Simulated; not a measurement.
# C4H12Si: molecular dynamics

The plan is to follow the molecule's vibrations and see whether its bonds hold. The start is relaxed first. Runs: 250 steps of 1 fs under a Langevin thermostat at 1000 K; 40 steps of 4 fs under a Nosé-Hoover thermostat at 1500 K. SMILES of the start: C[Si](C)(C)C.

Method: RKS PBE0-D4/STO-3G.

### Step 1. Starting point

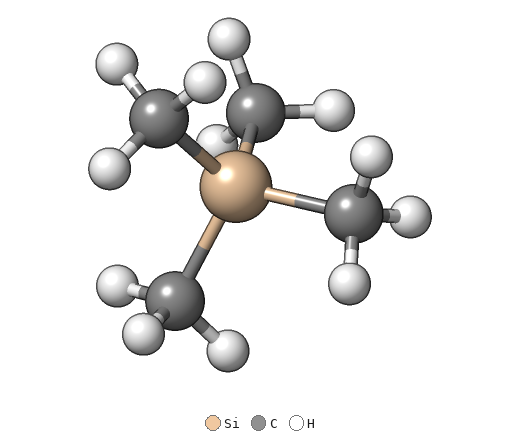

The starting structure, seen from a chosen angle (silicon light orange, carbon grey, hydrogen white).

Its coordinates follow in the input file.

### Step 2. Preparing the start

File input.yaml:

```yaml
crystal:
  periodic: [false, false, false]
  atoms:
    - { symbol: Si, position_ang: [0.0, 0.0, 0.0] }
    - { symbol: C, position_ang: [0.0, 0.0, 1.87] }
    - { symbol: H, position_ang: [-0.9996, -0.3092, 2.2405] }
    - { symbol: H, position_ang: [0.7676, -0.7111, 2.2405] }
    - { symbol: H, position_ang: [0.232, 1.0203, 2.2405] }
    - { symbol: C, position_ang: [1.7634, 0.0, -0.6227] }
    - { symbol: H, position_ang: [2.1111, -1.0463, -0.7509] }
    - { symbol: H, position_ang: [1.8119, 0.5276, -1.5981] }
    - { symbol: H, position_ang: [2.4154, 0.5187, 0.1108] }
    - { symbol: C, position_ang: [-0.8808, 1.5259, -0.6227] }
    - { symbol: H, position_ang: [-1.9334, 1.2723, -0.8671] }
    - { symbol: H, position_ang: [-0.8624, 2.3106, 0.1622] }
    - { symbol: H, position_ang: [-0.3704, 1.9025, -1.5336] }
    - { symbol: C, position_ang: [-0.8808, -1.5259, -0.6227] }
    - { symbol: H, position_ang: [-1.3804, -2.0377, 0.2261] }
    - { symbol: H, position_ang: [-1.6409, -1.2332, -1.3768] }
    - { symbol: H, position_ang: [-0.1449, -2.2146, -1.0879] }
basis:
  gaussian: { orbitals: STO-3G }
hamiltonian:
  xc: pbe0
  dispersion: d4
relax:
  f_tol: 0.02
  max_steps: 40
```

Launch:

```sh
> dft run input.yaml --threads 1 --pin off --max-ram 2048MiB --backend cpu --events-out ev --progress --plain --runs-dir out
```

Output, cut to the lines that bear on the results:

```text
Warning: RAYON_NUM_THREADS=1 ignored (pool sized by the plan → 1); use --threads N
[...]
Functional definition: PBE0
[...]
590 factors; integrals over basis functions are off by at most 1.4e-5 eV
[...]
mean field -12072.84855300 eV, -443.6690010520 hartree, gradient 2.7e-6 eV, S^2 0.000000; 0 other end points of the search recorded, 0 dependent functions left out
[...]
reference -12072.84857489 eV, -443.6690018564 hartree; 25, 25 occupied and 16, 16 virtual orbitals, 590 factors
relax step   1: F+E_penalty+E_count = -12073.15416384 eV  Δ(F+E_penalty+E_count) = +0.000e0 eV  max|allowed force component| = 7.236e-1 eV/Å  Δτ_max = 0.0000 Å  (19 SCF iters, accepted)
[...]
relax step   4: F+E_penalty+E_count = -12073.34386422 eV  Δ(F+E_penalty+E_count) = -2.943e-2 eV  max|allowed force component| = 3.673e-1 eV/Å  Δτ_max = 0.1999 Å  (20 SCF iters, accepted)
[...]
relax step   7: F+E_penalty+E_count = -12073.38522080 eV  Δ(F+E_penalty+E_count) = -8.741e-3 eV  max|allowed force component| = 4.338e-2 eV/Å  Δτ_max = 0.0954 Å  (20 SCF iters, accepted)
[...]
relax step  10: F+E_penalty+E_count = -12073.39909512 eV  Δ(F+E_penalty+E_count) = -6.676e-3 eV  max|allowed force component| = 6.902e-3 eV/Å  Δτ_max = 0.0547 Å  (21 SCF iters, accepted)
[...]
relax step  12: F+E_penalty+E_count = -12073.39978770 eV  Δ(F+E_penalty+E_count) = -2.245e-4 eV  max|allowed force component| = 5.017e-2 eV/Å  Δτ_max = 0.0511 Å  (21 SCF iters, accepted)
[...]
Atom 0 at     0.000594     0.000104     0.000520 Å, force    -0.002281    -0.001601    -0.000437 eV/Å
Atom 1 at     0.020943    -0.120168     1.866385 Å, force     0.000555     0.000332    -0.000937 eV/Å
Atom 2 at    -0.993639    -0.177639     2.271496 Å, force    -0.000191    -0.000059    -0.000313 eV/Å
Atom 3 at     0.561852    -1.010315     2.200813 Å, force     0.000385    -0.000129     0.000045 eV/Å
Atom 4 at     0.507636     0.750917     2.314814 Å, force     0.000242     0.000766     0.001078 eV/Å
Atom 5 at     1.755545     0.100168    -0.637001 Å, force    -0.001899     0.000232     0.000698 eV/Å
Atom 6 at     2.333644    -0.782423    -0.347928 Å, force     0.000785    -0.001086     0.000192 eV/Å
Atom 7 at     1.777995     0.167681    -1.728643 Å, force    -0.000105     0.000265    -0.000985 eV/Å
Atom 8 at     2.272301     0.978958    -0.240256 Å, force     0.001324     0.001100     0.000576 eV/Å
Atom 9 at    -0.938442     1.532584    -0.515193 Å, force     0.000570     0.000166    -0.000014 eV/Å
Atom 10 at    -1.972170     1.503531    -0.158281 Å, force     0.000513    -0.000036     0.000061 eV/Å
Atom 11 at    -0.474052     2.437044    -0.111382 Å, force    -0.000305     0.001240    -0.000305 eV/Å
Atom 12 at    -0.966890     1.632912    -1.604213 Å, force     0.000039    -0.000008     0.000777 eV/Å
Atom 13 at    -0.836157    -1.512522    -0.712261 Å, force    -0.005481    -0.009396    -0.004255 eV/Å
Atom 14 at    -1.866229    -1.602299    -0.354032 Å, force     0.011069     0.001011    -0.003975 eV/Å
Atom 15 at    -0.868195    -1.470432    -1.805231 Å, force     0.000456    -0.000994     0.010625 eV/Å
Atom 16 at    -0.306936    -2.428200    -0.431508 Å, force    -0.005675     0.008196    -0.002830 eV/Å
Dipole moment:     0.000158     0.000109     0.000052 e Å
```

Wall time 25 s (1 thread of Intel Xeon 6975P-C (Granite Rapids), shared host); peak memory 0.14 GiB.

The steps of the relaxation:

| step | energy from step 1 (eV) | largest force component (eV/Å) |
| --- | --- | --- |
| 1 | 0.0000 | 0.7236 |
| 2 | -0.1392 | 0.2357 |
| 3 | -0.1603 | 0.1073 |
| 4 | -0.1897 | 0.3673 |
| 5 | -0.2223 | 0.0502 |
| 6x | -0.1994 | 0.8275 |
| 7 | -0.2311 | 0.0434 |
| 8 | -0.2366 | 0.1747 |
| 9 | -0.2383 | 0.3121 |
| 10 | -0.2449 | 0.0069 |
| 11 | -0.2454 | 0.0155 |
| 12 | -0.2456 | 0.0502 |
| 13 | -0.2457 | 0.0111 |

Step 1 is the start. 1 step was tried and not accepted (marked x).

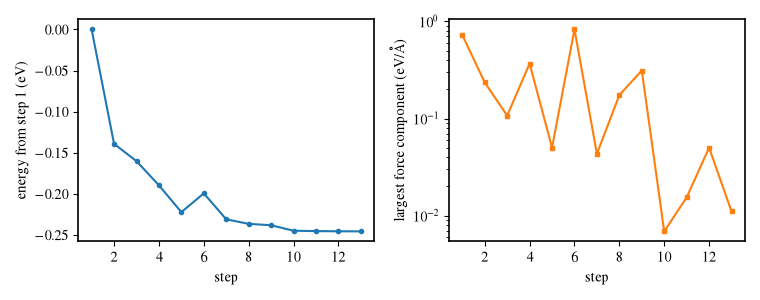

Energy and largest force along the relaxation.

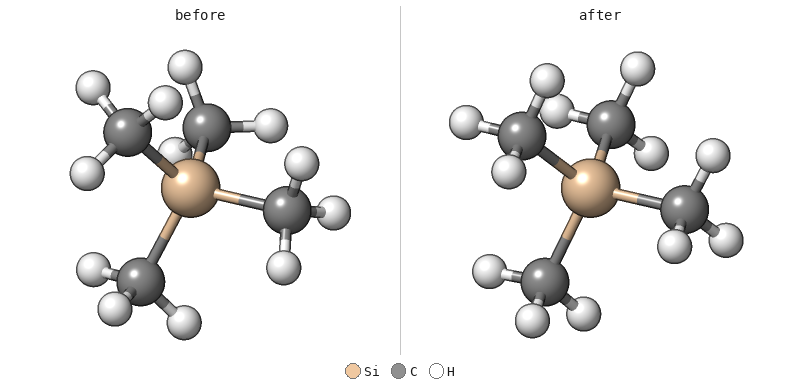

The structure before (left) and after (right), drawn at the same scale.

After: Bond lengths (14 of 16 bonds, heavy atoms first): Si1–C2 1.870 Å, Si1–C6 1.870 Å, Si1–C10 1.870 Å, Si1–C14 1.870 Å, C2–H3 1.094 Å, C2–H4 1.094 Å, C2–H5 1.094 Å, C6–H7 1.094 Å, C6–H8 1.094 Å, C6–H9 1.094 Å, C10–H11 1.094 Å, C10–H12 1.094 Å, C10–H13 1.094 Å, C14–H15 1.094 Å. Angles (14 of 30 angles, heavy atoms first): C2–Si1–C6 109.5°, C2–Si1–C10 109.5°, C2–Si1–C14 109.5°, C6–Si1–C10 109.5°, C6–Si1–C14 109.5°, C10–Si1–C14 109.5°, Si1–C2–H3 111.3°, Si1–C2–H4 111.3°, Si1–C2–H5 111.3°, Si1–C6–H7 111.3°, Si1–C6–H8 111.3°, Si1–C6–H9 111.3°, Si1–C10–H11 111.3°, Si1–C10–H12 111.3°.

### Step 3. Run 1

250 steps of 1 fs under a Langevin thermostat at 1000 K, from the relaxed start.

File input.yaml:

```yaml
crystal:
  periodic: [false, false, false]
  atoms:
    - { symbol: Si, position_ang: [0.000594, 0.000104, 0.00052] }
    - { symbol: C, position_ang: [0.020943, -0.120168, 1.866385] }
    - { symbol: H, position_ang: [-0.993639, -0.177639, 2.271496] }
    - { symbol: H, position_ang: [0.561852, -1.010315, 2.200813] }
    - { symbol: H, position_ang: [0.507636, 0.750917, 2.314814] }
    - { symbol: C, position_ang: [1.755545, 0.100168, -0.637001] }
    - { symbol: H, position_ang: [2.333644, -0.782423, -0.347928] }
    - { symbol: H, position_ang: [1.777995, 0.167681, -1.728643] }
    - { symbol: H, position_ang: [2.272301, 0.978958, -0.240256] }
    - { symbol: C, position_ang: [-0.938442, 1.532584, -0.515193] }
    - { symbol: H, position_ang: [-1.97217, 1.503531, -0.158281] }
    - { symbol: H, position_ang: [-0.474052, 2.437044, -0.111382] }
    - { symbol: H, position_ang: [-0.96689, 1.632912, -1.604213] }
    - { symbol: C, position_ang: [-0.836157, -1.512522, -0.712261] }
    - { symbol: H, position_ang: [-1.866229, -1.602299, -0.354032] }
    - { symbol: H, position_ang: [-0.868195, -1.470432, -1.805231] }
    - { symbol: H, position_ang: [-0.306936, -2.4282, -0.431508] }
basis:
  gaussian: { orbitals: STO-3G }
hamiltonian:
  xc: pbe0
  dispersion: d4
md:
  timestep: 1.0
  n_steps: 250
  ensemble: nvt_langevin
  temperature: 1000.0
  initial_velocities: maxwell_boltzmann
  seed: 473488
  friction: 0.01
```

Launch:

```sh
> dft run input.yaml --threads 1 --pin off --max-ram 2048MiB --backend cpu --events-out ev --progress --plain --runs-dir out
```

Output, cut to the lines that bear on the results:

```text
Warning: RAYON_NUM_THREADS=1 ignored (pool sized by the plan → 1); use --threads N
[...]
[... 1 set-up line as earlier in the session ...]
[...]
591 factors; integrals over basis functions are off by at most 1.6e-5 eV
[...]
mean field -12073.09526433 eV, -443.6780675261 hartree, gradient 5.8e-5 eV, S^2 0.000000; 0 other end points of the search recorded, 0 dependent functions left out
[...]
reference -12073.09528630 eV, -443.6780683335 hartree; 25, 25 occupied and 16, 16 virtual orbitals, 591 factors
md step     0: t =     0.00 fs  T =   941.2 K  F+E_penalty+E_count = -12073.39986968 eV  E_kin = 2.068160 eV  (18 SCF iters)
[...]
md step    18: t =    18.00 fs  T =   633.0 K  F+E_penalty+E_count = -12072.33400799 eV  E_kin = 1.390924 eV  (24 SCF iters, 3 dispersion substeps)
[...]
md step    36: t =    36.00 fs  T =   460.8 K  F+E_penalty+E_count = -12071.96964152 eV  E_kin = 1.012476 eV  (22 SCF iters, 3 dispersion substeps)
[...]
md step    54: t =    54.00 fs  T =   491.2 K  F+E_penalty+E_count = -12072.18806633 eV  E_kin = 1.079385 eV  (23 SCF iters, 3 dispersion substeps)
[...]
md step    72: t =    72.00 fs  T =   538.0 K  F+E_penalty+E_count = -12072.27471261 eV  E_kin = 1.182112 eV  (22 SCF iters, 3 dispersion substeps)
md step    73: t =    73.00 fs  T =   487.8 K  F+E_penalty+E_count = -12072.18598841 eV  E_kin = 1.071954 eV  (22 SCF iters, 3 dispersion substeps)
```

### Step 4. The log goes on: dynamics from the start

The log, continued, cut to the lines that bear on the results:

```text
md step    74: t =    74.00 fs  T =   504.2 K  F+E_penalty+E_count = -12072.24823143 eV  E_kin = 1.108031 eV  (22 SCF iters, 3 dispersion substeps)
[...]
md step    99: t =    99.00 fs  T =   630.3 K  F+E_penalty+E_count = -12072.25347972 eV  E_kin = 1.385084 eV  (23 SCF iters, 3 dispersion substeps)
[...]
md step   124: t =   124.00 fs  T =   659.0 K  F+E_penalty+E_count = -12072.12826878 eV  E_kin = 1.448206 eV  (22 SCF iters, 3 dispersion substeps)
[...]
md step   149: t =   149.00 fs  T =  1026.2 K  F+E_penalty+E_count = -12072.11874245 eV  E_kin = 2.255101 eV  (22 SCF iters, 3 dispersion substeps)
[...]
md step   174: t =   174.00 fs  T =   667.5 K  F+E_penalty+E_count = -12071.38590151 eV  E_kin = 1.466776 eV  (22 SCF iters, 3 dispersion substeps)
md step   175: t =   175.00 fs  T =   560.9 K  F+E_penalty+E_count = -12071.10952642 eV  E_kin = 1.232615 eV  (23 SCF iters, 3 dispersion substeps)
```

### Step 5. The log goes on: dynamics from the start

The log, continued, cut to the lines that bear on the results:

```text
md step   176: t =   176.00 fs  T =   597.8 K  F+E_penalty+E_count = -12071.15937053 eV  E_kin = 1.313689 eV  (23 SCF iters, 3 dispersion substeps)
[...]
md step   194: t =   194.00 fs  T =   746.9 K  F+E_penalty+E_count = -12071.38540571 eV  E_kin = 1.641196 eV  (23 SCF iters, 5 dispersion substeps)
[...]
md step   212: t =   212.00 fs  T =   638.7 K  F+E_penalty+E_count = -12071.15586014 eV  E_kin = 1.403567 eV  (24 SCF iters, 5 dispersion substeps)
[...]
md step   230: t =   230.00 fs  T =   973.0 K  F+E_penalty+E_count = -12072.19847122 eV  E_kin = 2.137996 eV  (22 SCF iters, 3 dispersion substeps)
[...]
md step   248: t =   248.00 fs  T =   920.9 K  F+E_penalty+E_count = -12072.43697463 eV  E_kin = 2.023607 eV  (23 SCF iters, 3 dispersion substeps)
[...]
Atom 7 at     2.235298     0.712521     0.057021 Å, force    -0.261925    -0.061805     0.382323 eV/Å
Atom 8 at     1.517046     1.204295    -1.420179 Å, force    -0.739370     0.053152     0.354171 eV/Å
Atom 9 at    -1.707921     1.445950     0.070073 Å, force     2.423105    -0.771498    -4.057015 eV/Å
Atom 10 at    -2.624390     0.925213     0.012642 Å, force    -1.567025    -1.123791     0.923243 eV/Å
Atom 11 at    -1.757179     2.245535     0.761111 Å, force     0.084241     0.967519     1.276081 eV/Å
Atom 12 at    -1.734107     1.900683    -0.980540 Å, force     0.649737    -0.224935     1.641587 eV/Å
Atom 13 at    -0.896954    -1.052354    -1.206231 Å, force     3.252488    -2.684587     2.348818 eV/Å
Atom 14 at    -1.849326    -1.537981    -0.876059 Å, force     1.190214     0.000541    -0.251950 eV/Å
Atom 15 at    -1.115271    -0.441367    -2.002189 Å, force    -0.958887     1.969552    -2.710670 eV/Å
Atom 16 at    -0.065890    -1.781874    -1.620272 Å, force    -2.399023     1.229943     1.327721 eV/Å
Dipole moment:     0.141847    -0.073367    -0.005847 e Å
```

Wall time 7.5 min (1 thread of Intel Xeon 6975P-C (Granite Rapids), shared host); peak memory 0.13 GiB.

### Step 6. Frames and traces

The trajectory, every 10 steps (energies from step 0):

| time (fs) | T (K) | potential energy change (meV/atom) |
| --- | --- | --- |
| 0.0 | 941 | 0.0 |
| 10.0 | 746 | 41.7 |
| 20.0 | 619 | 59.3 |
| 30.0 | 631 | 60.9 |
| 40.0 | 629 | 69.8 |
| 50.0 | 727 | 54.3 |
| 60.0 | 534 | 72.3 |
| 70.0 | 603 | 51.9 |
| 80.0 | 618 | 62.9 |
| 90.0 | 503 | 80.4 |
| 100.0 | 689 | 65.3 |
| 110.0 | 571 | 65.5 |
| 120.0 | 608 | 74.3 |
| 130.0 | 667 | 74.4 |
| 140.0 | 763 | 94.4 |
| 150.0 | 910 | 87.1 |
| 160.0 | 898 | 92.7 |
| 170.0 | 843 | 82.8 |
| 180.0 | 825 | 104.4 |
| 190.0 | 1073 | 81.2 |
| 200.0 | 1139 | 88.5 |
| 210.0 | 963 | 87.0 |
| 220.0 | 852 | 90.4 |
| 230.0 | 973 | 70.7 |
| 240.0 | 836 | 73.2 |
| 250.0 | 763 | 73.1 |

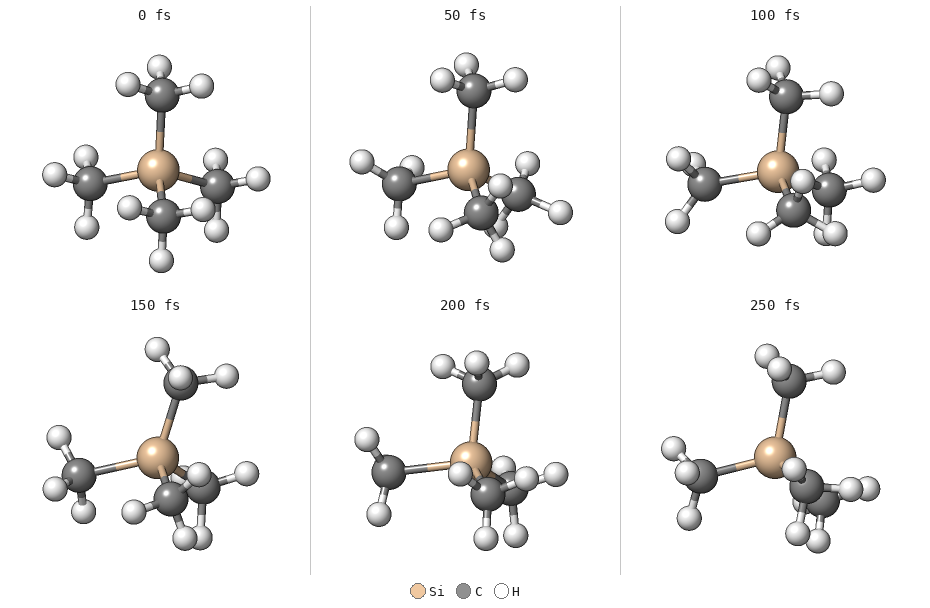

The system at six times, viewed from a chosen angle. Sticks join atoms within a bonding distance in each frame.

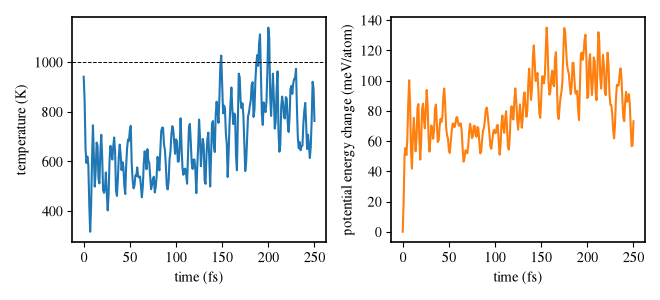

Traces against time; each panel has its own scale. The dashed line is the set temperature.

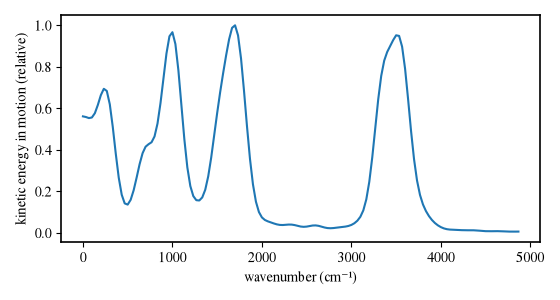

Power spectrum of the mass-weighted velocities; a run of 250 fs resolves no finer than about 270 cm⁻¹.

Maxima of the velocity power spectrum (cm⁻¹, relative height; resolution about 270 cm⁻¹): 230 (69), 1000 (97), 1700 (100), 3500 (95).

(Part 1 of 2 ends here.)
